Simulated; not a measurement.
**CH7FSSi2: vertical energies of changing the electron count, by script**

What does it cost to change the electron count of CH7FSSi2? The task is vertical energies of changing the electron count, for CH7FSSi2. SMILES: C[SiH](F)S[SiH3].

Program: an electronic-structure code through its Python package. Level of theory: PBE0/STO-3G. These are calculated values, not measurements.

### 1 The structure

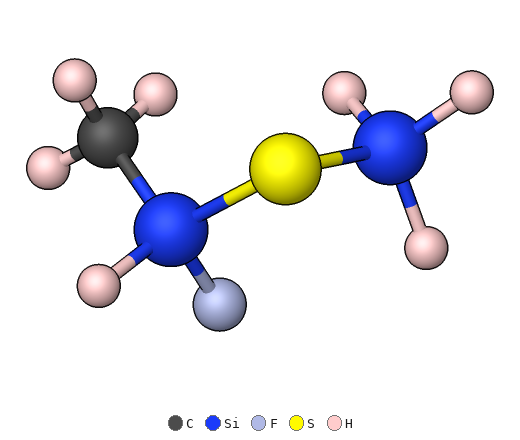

The structure that the script starts from, seen from a chosen angle (carbon dark grey, silicon blue, fluorine light blue, sulfur yellow, hydrogen pink).

No structure file is read: the coordinates are typed or built in the script.

### 2 The script

Contents of ch7fssi2.py:

```python
import dft as az
from ase import Atoms


def energy(molecule, charge=0, unpaired=0):
    calc = molecule.calculation().basis(gaussian="STO-3G").functional("pbe0").accuracy("high")
    if charge:
        calc = calc.charge(charge)
    if unpaired:
        calc = calc.spin("collinear", total=unpaired)
    report = calc.run(threads=1, backend="cpu").report
    if report["published_state_doubts"]:
        print("  doubts:", report["published_state_doubts"])
    return report["free_energy_ev"]


def main() -> None:
    atoms = Atoms(["C", "Si", "F", "S", "Si", "H", "H", "H", "H", "H", "H", "H"], positions=[
        [-1.6009, -0.6014, 0.658],
        [-0.0676, 0.1742, 1.2271],
        [1.0192, -0.9666, 1.296],
        [0.652, 1.7439, -0.0836],
        [1.4143, 0.435, -1.5745],
        [-1.5455, -1.0207, -0.3327],
        [-1.98, -1.3161, 1.3501],
        [-2.3945, 0.22, 0.554],
        [-0.2381, 0.7774, 2.6217],
        [1.7953, 1.266, -2.7074],
        [0.3806, -0.5456, -1.9634],
        [2.6422, -0.2212, -1.0113],
    ])
    ch7fssi2 = az.Crystal.molecule_from_ase(atoms)

    parent = energy(ch7fssi2, 0, 0)
    cation = energy(ch7fssi2, 1, 1)
    print(f"E(N)   = {parent:.5f} eV")
    print(f"E(N-1) = {cation:.5f} eV  (1 unpaired)")
    print(f"vertical ionisation energy {cation - parent:.3f} eV")


if __name__ == "__main__":
    main()
```

### 3 What the engine is handed

The engine receives this input (first run):

```yaml
crystal:
  periodic: [false, false, false]
  atoms:
    - { symbol: C, position_ang: [-1.6009, -0.6014, 0.658] }
    - { symbol: Si, position_ang: [-0.0676, 0.1742, 1.2271] }
    - { symbol: F, position_ang: [1.0192, -0.9666, 1.296] }
    - { symbol: S, position_ang: [0.652, 1.7439, -0.0836] }
    - { symbol: Si, position_ang: [1.4143, 0.435, -1.5745] }
    - { symbol: H, position_ang: [-1.5455, -1.0207, -0.3327] }
    - { symbol: H, position_ang: [-1.98, -1.3161, 1.3501] }
    - { symbol: H, position_ang: [-2.3945, 0.22, 0.554] }
    - { symbol: H, position_ang: [-0.2381, 0.7774, 2.6217] }
    - { symbol: H, position_ang: [1.7953, 1.266, -2.7074] }
    - { symbol: H, position_ang: [0.3806, -0.5456, -1.9634] }
    - { symbol: H, position_ang: [2.6422, -0.2212, -1.0113] }
accuracy: high
basis:
  gaussian:
    orbitals: STO-3G
hamiltonian:
  xc: pbe0
```

### 4 Launch

Started as:

```bash
$ python ch7fssi2.py
```

Output:

```text
E(N)   = -30092.03600 eV
E(N-1) = -30085.79409 eV  (1 unpaired)
vertical ionisation energy 6.242 eV
```

It took 8.7 s on 1 thread of Intel Xeon Platinum 8488C (Sapphire Rapids), shared host; peak memory 0.37 GiB.

### 5 What changed from run to run

The engine's inputs for the other runs:

Run 2, against run 1:

```diff
@@ -21,0 +22,4 @@
+magnetization:
+  spin_polarized: true
+  initial_magnetization: 1.0
+total_charge: 1.0
```

### 6 The runs side by side

One row for each of the 2 runs:

```csv
run,system,unpaired or total moment,energy (eV),<S²>,SCF cycles,CPU time (s)
1,CH7FSSi2,not set,-30092.0360,0.00,17,2.6
2,"CH7FSSi2, charge +1",1,-30085.7941,0.75,31,5.7
```

Totals carry meaning only in balanced differences at one level of theory.

### 7 Summary of results

| quantity | value |
| --- | --- |
| vertical ionisation energy | 6.242 eV |
| runs compared | 2 |

What this shows: The ionisation energy is a difference of two total energies at the neutral geometry. At this unrelaxed geometry removing an electron costs 6.24 eV. The geometry is a force-field or estimated start, not a minimum of this method, and the basis set is short of its limit. All parts are taken at fixed geometry, without zero-point energy. At an unrelaxed start these energies can be a whole eV from those at the minimum, and a small affinity can change sign.
